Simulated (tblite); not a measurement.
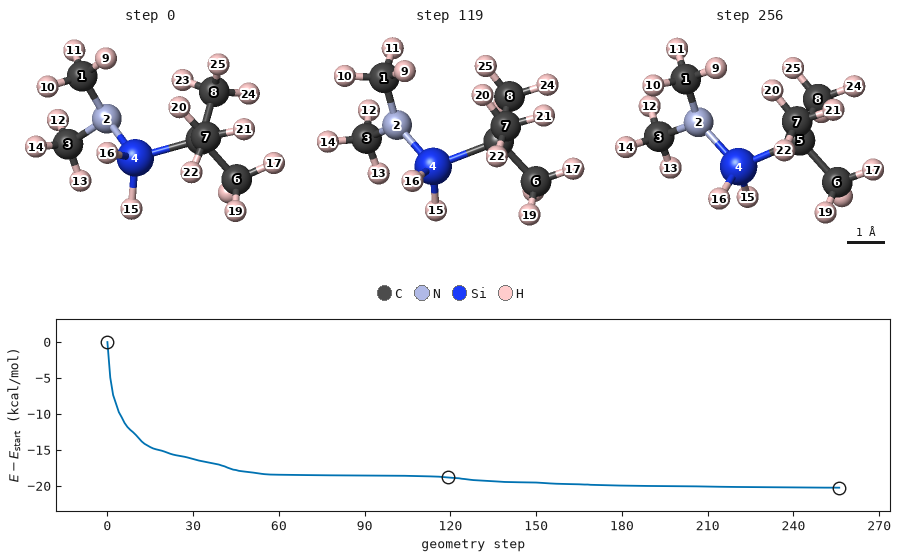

Frames of a relaxation of C₆H₁₇NSi, marked on the history of the run. A ball-and-stick model, seen at a tilt.

Computed with tblite, GFN2-xTB geometry optimisation, gas phase. 

Describe the path.

Answer. An H atom moves most after the best rigid fit: 1.54 Å. Largest moves by element: H 1.54 Å, C 0.50 Å, Si 0.43 Å, N 0.37 Å. Some distances before and after: N–Si 1.779 → 1.722 Å, C–H 1.130 → 1.088 Å, C–Si 1.880 → 1.915 Å, C–C 1.497 → 1.528 Å. Bond angles that change, for instance: C–N–Si 113.3° → 123.3°, N–Si–H 107.3° → 115.3°, C–C–H 104.5° → 111.8°. Among other motions, groups turn about C–Si by about 55°, C–C by about 50°. The energy falls by 20.2 kcal/mol in 256 geometry steps. From step 0 to 119: an H atom moves most (1.19 Å), energy −18.8 kcal/mol. From step 119 to 256: an H atom moves most (0.82 Å), energy −1.42 kcal/mol.

```json
{"step": "0", "E − E(0), kcal/mol": "0.00"}
{"step": "1", "E − E(0), kcal/mol": "-4.93"}
{"step": "2", "E − E(0), kcal/mol": "-7.36"}
{"step": "3", "E − E(0), kcal/mol": "-8.53"}
{"step": "4", "E − E(0), kcal/mol": "-9.73"}
{"step": "5", "E − E(0), kcal/mol": "-10.45"}
{"step": "6", "E − E(0), kcal/mol": "-11.23"}
{"step": "7", "E − E(0), kcal/mol": "-11.79"}
{"step": "8", "E − E(0), kcal/mol": "-12.20"}
{"step": "9", "E − E(0), kcal/mol": "-12.53"}
{"step": "10", "E − E(0), kcal/mol": "-12.92"}
{"step": "23", "E − E(0), kcal/mol": "-15.64"}
{"step": "36", "E − E(0), kcal/mol": "-16.78"}
{"step": "49", "E − E(0), kcal/mol": "-18.04"}
{"step": "62", "E − E(0), kcal/mol": "-18.44"}
{"step": "75", "E − E(0), kcal/mol": "-18.51"}
{"step": "88", "E − E(0), kcal/mol": "-18.53"}
{"step": "101", "E − E(0), kcal/mol": "-18.56"}
{"step": "114", "E − E(0), kcal/mol": "-18.68"}
{"step": "127", "E − E(0), kcal/mol": "-19.13"}
{"step": "139", "E − E(0), kcal/mol": "-19.44"}
{"step": "152", "E − E(0), kcal/mol": "-19.56"}
{"step": "165", "E − E(0), kcal/mol": "-19.76"}
{"step": "178", "E − E(0), kcal/mol": "-19.93"}
{"step": "191", "E − E(0), kcal/mol": "-20.00"}
{"step": "204", "E − E(0), kcal/mol": "-20.04"}
{"step": "217", "E − E(0), kcal/mol": "-20.12"}
{"step": "230", "E − E(0), kcal/mol": "-20.17"}
{"step": "243", "E − E(0), kcal/mol": "-20.21"}
{"step": "256", "E − E(0), kcal/mol": "-20.23"}
```
